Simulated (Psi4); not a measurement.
## Interaction calculation of AlSiH$_{5}$ (part 1 of 2)

The run: interaction calculation of AlSiH$_{5}$, SMILES [SiH4].[AlH]. Method and program: SAPT2+/aug-cc-pVDZ, RHF (Psi4 1.11).

The geometry comes from this level: GFN2-xTB.

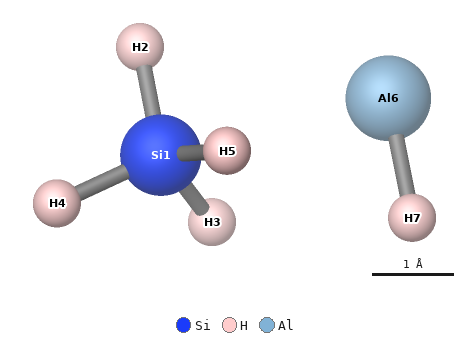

Figure 1. The input geometry (ball-and-stick view, seen at a tilt; atoms are numbered from 1 in the order of the input). Sticks mark near contacts.

**Input file (alh5si.py)**
```python
import psi4

psi4.set_memory(1600000000)
psi4.set_num_threads(1)
psi4.core.set_output_file('run.log', False)

molecule = psi4.geometry("""
0 1
Si     0.242960    -0.793750    -0.151950
H      1.211650    -0.960490     0.940010
H     -1.101530    -0.519300     0.377400
H      0.196470    -2.061650    -0.902280
H      0.670950     0.273030    -1.069800
--
0 1
Al    -0.068920     1.937240     0.997060
H     -1.151570     2.124920    -0.190440
symmetry c1
no_reorient
no_com
""")

psi4.set_options({
    'basis': 'aug-cc-pVDZ',
    'reference': 'rhf',
    'scf_type': 'df',
    'freeze_core': 'true',
})

e = psi4.energy("sapt2+")
print(f'sapt2+ energy: {e:.10f} Eh')
for k, v in sorted(psi4.core.scalar_variables().items()):
    print(f'{k:45s} {v:18.10f}')
```

Hardware: 1 thread of AMD EPYC (Zen 3), 24 GiB of memory available, shared host.

Run as:
```bash
python alh5si.py
```

**What the program printed**
```
=> Loading Basis Set <=

    Name: AUG-CC-PVDZ
    Role: ORBITAL
    Keyword: BASIS

   => Loading Basis Set <=

    Name: AUG-CC-PVDZ
    Role: ORBITAL
    Keyword: BASIS

  //>>>>>>>>>>>>>>>>>>>>>>>>>>>>>>>>>>>//
  //              Dimer HF             //
  //<<<<<<<<<<<<<<<<<<<<<<<<<<<<<<<<<<<//

   => Loading Basis Set <=

    Name: AUG-CC-PVDZ
    Role: ORBITAL
    Keyword: BASIS

         ---------------------------------------------------------
                                   SCF
                              RHF Reference
                        1 Threads,   1525 MiB Core
         ---------------------------------------------------------

  ==> Geometry <==

    Molecular point group: c1
    Full point group: C1

    Geometry (in Angstrom), charge = 0, multiplicity = 1:

       Center              X                  Y                   Z               Mass
    ------------   -----------------  -----------------  -----------------  -----------------
         SI           0.242960000000    -0.793750000000    -0.151950000000    27.976926534650
         H            1.211650000000    -0.960490000000     0.940010000000     1.007825032230
         H           -1.101530000000    -0.519300000000     0.377400000000     1.007825032230
         H            0.196470000000    -2.061650000000    -0.902280000000     1.007825032230
         H            0.670950000000     0.273030000000    -1.069800000000     1.007825032230
         AL          -0.068920000000     1.937240000000     0.997060000000    26.981538530000
         H           -1.151570000000     2.124920000000    -0.190440000000     1.007825032230

  Running in c1 symmetry.

  Rotational constants: A =      1.56082  B =      0.10671  C =      0.10351 [cm^-1]
  Rotational constants: A =  46792.22342  B =   3199.09566  C =   3103.02710 [MHz]
  Nuclear repulsion =   69.705664171603615

  Charge       = 0
  Multiplicity = 1
  Electrons    = 32
  Nalpha       = 16
  Nbeta        = 16

  ==> Algorithm <==

  SCF Algorithm Type is DF.
  DIIS enabled.
  MOM disabled.
  Fractional occupation disabled.
  Guess Type is SAD.
  Energy threshold   = 1.00e-08
  Density threshold  = 1.00e-08
  Integral threshold = 1.00e-12

  ==> Primary Basis <==

  Basis Set: AUG-CC-PVDZ
    Blend: AUG-CC-PVDZ
    Number of shells: 47
    Number of basis functions: 99
    Number of Cartesian functions: 103
    Spherical Harmonics?: true
    Max angular momentum: 2

   => Loading Basis Set <=

    Name: (AUG-CC-PVDZ AUX)
    Role: JKFIT
    Keyword: DF_BASIS_SCF

  ==> Integral Setup <==

  DFHelper Memory: AOs need 0.033 GiB; user supplied 1.118 GiB.
  SCF_SUBTYPE=INCORE selected. In-core MEM_DF algorithm will be used.
  Using in-core AOs.

  ==> MemDFJK: Density-Fitted J/K Matrices <==

    J tasked:                   Yes
    K tasked:                   Yes
    wK tasked:                   No
    Memory [MiB]:              1144
    Algorithm:                 Core
    Schwarz Cutoff:           1E-12
    Mask sparsity (%):       0.0000
    Fitting Condition:        1E-10

   => Auxiliary Basis Set <=

  Basis Set: (AUG-CC-PVDZ AUX)
    Blend: AUG-CC-PVDZ-JKFIT
    Number of shells: 140
    Number of basis functions: 416
    Number of Cartesian functions: 475
    Spherical Harmonics?: true
    Max angular momentum: 3

  Minimum eigenvalue in the overlap matrix is 1.6151970745E-04.
  Reciprocal condition number of the overlap matrix is 1.6719621739E-05.
    Using symmetric orthogonalization.

  ==> Pre-Iterations <==

  SCF Guess: Superposition of Atomic Densities via on-the-fly atomic UHF (no occupation information).

   -------------------------
    Irrep   Nso     Nmo
   -------------------------
     A         99      99
   -------------------------
    Total      99      99
   -------------------------

  ==> Iterations <==

                           Total Energy        Delta E     RMS |[F,P]|

   @DF-RHF iter SAD:  -532.96469590267020   -5.32965e+02   0.00000e+00
   @DF-RHF iter   1:  -533.63665450589281   -6.71959e-01   1.65397e-03 DIIS/ADIIS
   @DF-RHF iter   2:  -533.67811274653104   -4.14582e-02   5.18248e-04 DIIS/ADIIS
   @DF-RHF iter   3:  -533.68277551512313   -4.66277e-03   1.40520e-04 DIIS/ADIIS
   @DF-RHF iter   4:  -533.68325855695093   -4.83042e-04   3.19353e-05 DIIS
   @DF-RHF iter   5:  -533.68329470796141   -3.61510e-05   1.25418e-05 DIIS
   @DF-RHF iter   6:  -533.68330285560751   -8.14765e-06   2.76377e-06 DIIS
   @DF-RHF iter   7:  -533.68330321750102   -3.61894e-07   3.97631e-07 DIIS
   @DF-RHF iter   8:  -533.68330322266615   -5.16513e-09   7.82105e-08 DIIS
   @DF-RHF iter   9:  -533.68330322284964   -1.83491e-10   1.71285e-08 DIIS
   @DF-RHF iter  10:  -533.68330322285942   -9.77707e-12   2.91664e-09 DIIS
  Energy and wave function converged.

  ==> Post-Iterations <==

    Orbital Energies [Eh]
    ---------------------

    Doubly Occupied:

       1A    -68.795509     2A    -58.485195     3A     -6.145651
       4A     -4.895510     5A     -4.251739     6A     -4.251508
       7A     -4.251285     8A     -3.205096     9A     -3.204876
      10A     -3.202823    11A     -0.758284    12A     -0.533265
      13A     -0.510593    14A     -0.498381    15A     -0.464110
      16A     -0.281695

    Virtual:

      17A      0.021003    18A      0.024031    19A      0.032311
      20A      0.036340    21A      0.056983    22A      0.059781
      23A      0.066070    24A      0.075148    25A      0.077834
      26A      0.090295    27A      0.101699    28A      0.110301
      29A      0.123796    30A      0.125548    31A      0.154447
      32A      0.164686    33A      0.168334    34A      0.173692
      35A      0.181555    36A      0.188365    37A      0.197303
      38A      0.204359    39A      0.260633    40A      0.261497
      41A      0.271787    42A      0.285863    43A      0.323090
      44A      0.347434    45A      0.370024    46A      0.372618
      47A      0.376901    48A      0.383765    49A      0.395815
      50A      0.396649    51A      0.418383    52A      0.432559
      53A      0.439462    54A      0.455029    55A      0.481673
      56A      0.490625    57A      0.504505    58A      0.540776
      59A      0.546878    60A      0.556490    61A      0.567681
      62A      0.571345    63A      0.580857    64A      0.603165
      65A      0.616254    66A      0.658773    67A      0.664547
      68A      0.671207    69A      0.688559    70A      0.727754
      71A      0.739838    72A      0.799567    73A      0.854605
      74A      0.870395    75A      0.890706    76A      0.993635
      77A      0.995457    78A      1.017625    79A      1.042457
      80A      1.165572    81A      1.383744    82A      1.388839
      83A      1.422934    84A      1.457713    85A      1.779259
      86A      1.819133    87A      1.835998    88A      1.952910
      89A      2.006085    90A      2.012001    91A      2.018043
      92A      2.039345    93A      2.114444    94A      2.145254
      95A      2.163603    96A      2.188641    97A      2.305352
      98A      2.324083    99A      2.363419

    Final Occupation by Irrep:
              A
    DOCC [    16 ]
    NA   [    16 ]
    NB   [    16 ]

  @DF-RHF Final Energy:  -533.68330322285942

   => Energetics <=

    Nuclear Repulsion Energy =             69.7056641716036154
    One-Electron Energy =                -879.3068976719940792
    Two-Electron Energy =                 275.9179302775310703
    Total Energy =                       -533.6833032228594220

Computation Completed

Properties will be evaluated at   0.000000,   0.000000,   0.000000 [a0]

Properties computed using the SCF density matrix

 Multipole Moments:

 ------------------------------------------------------------------------------------
     Multipole            Electronic (a.u.)      Nuclear  (a.u.)        Total (a.u.)
 ------------------------------------------------------------------------------------

 L = 1.  Multiply by 2.5417464519 to convert [e a0] to [Debye]
 Dipole X            :         -4.4117090            4.4058020           -0.0059071
 Dipole Y            :        -24.6601436           24.4306250           -0.2295186
 Dipole Z            :        -19.0092682           18.8771735           -0.1320948
 Magnitude           :                                                    0.2648824

 ------------------------------------------------------------------------------------

	total time  =          2 seconds =       0.03 minutes

  //>>>>>>>>>>>>>>>>>>>>>>>>>>>>>>>>>>>//
  //            Monomer A HF           //
  //<<<<<<<<<<<<<<<<<<<<<<<<<<<<<<<<<<<//

  ==> Geometry <==

    Molecular point group: c1
    Full point group: C1

    Geometry (in Angstrom), charge = 0, multiplicity = 1:

       Center              X                  Y                   Z               Mass
    ------------   -----------------  -----------------  -----------------  -----------------
         SI           0.242960000000    -0.793750000000    -0.151950000000    27.976926534650
         H            1.211650000000    -0.960490000000     0.940010000000     1.007825032230
         H           -1.101530000000    -0.519300000000     0.377400000000     1.007825032230
         H            0.196470000000    -2.061650000000    -0.902280000000     1.007825032230
         H            0.670950000000     0.273030000000    -1.069800000000     1.007825032230
      Gh(AL)         -0.068920000000     1.937240000000     0.997060000000    26.981538530000
      Gh(H)          -1.151570000000     2.124920000000    -0.190440000000     1.007825032230

  Running in c1 symmetry.

  Rotational constants: A =      1.56082  B =      0.10671  C =      0.10351 [cm^-1]
  Rotational constants: A =  46792.22342  B =   3199.09566  C =   3103.02710 [MHz]
  Nuclear repulsion =   21.464185395711691

  Charge       = 0
  Multiplicity = 1
  Electrons    = 18
  Nalpha       = 9
  Nbeta        = 9

  ==> Iterations <==

                           Total Energy        Delta E     RMS |[F,P]|

   @DF-RHF iter SAD:  -290.74626345181889   -2.90746e+02   0.00000e+00
   @DF-RHF iter   1:  -291.21574271475765   -4.69479e-01   1.30591e-03 DIIS/ADIIS
   @DF-RHF iter   2:  -291.23999391241159   -2.42512e-02   4.07379e-04 DIIS/ADIIS
   @DF-RHF iter   3:  -291.24281852034687   -2.82461e-03   1.00210e-04 DIIS/ADIIS
   @DF-RHF iter   4:  -291.24301948702578   -2.00967e-04   1.01212e-05 DIIS
   @DF-RHF iter   5:  -291.24302106764713   -1.58062e-06   1.13407e-06 DIIS
   @DF-RHF iter   6:  -291.24302108811492   -2.04678e-08   9.62745e-08 DIIS
   @DF-RHF iter   7:  -291.24302108824310   -1.28182e-10   8.62108e-09 DIIS
  Energy and wave function converged.

  ==> Post-Iterations <==

    Final Occupation by Irrep:
              A
    DOCC [     9 ]
    NA   [     9 ]
    NB   [     9 ]

  @DF-RHF Final Energy:  -291.24302108824310

   => Energetics <=

    Nuclear Repulsion Energy =             21.4641853957116915
    One-Electron Energy =                -445.7893113985404057
    Two-Electron Energy =                 133.0821049145856705
    Total Energy =                       -291.2430210882430401

Computation Completed

Properties will be evaluated at   0.000000,   0.000000,   0.000000 [a0]

Properties computed using the SCF density matrix

 Multipole Moments:

 ------------------------------------------------------------------------------------
     Multipole            Electronic (a.u.)      Nuclear  (a.u.)        Total (a.u.)
```

The Psi4 run behind this (7 atoms in its input) took 8.1 s on one thread of AMD EPYC 7B13 (Zen 3). The machine was shared, so the time is rough.
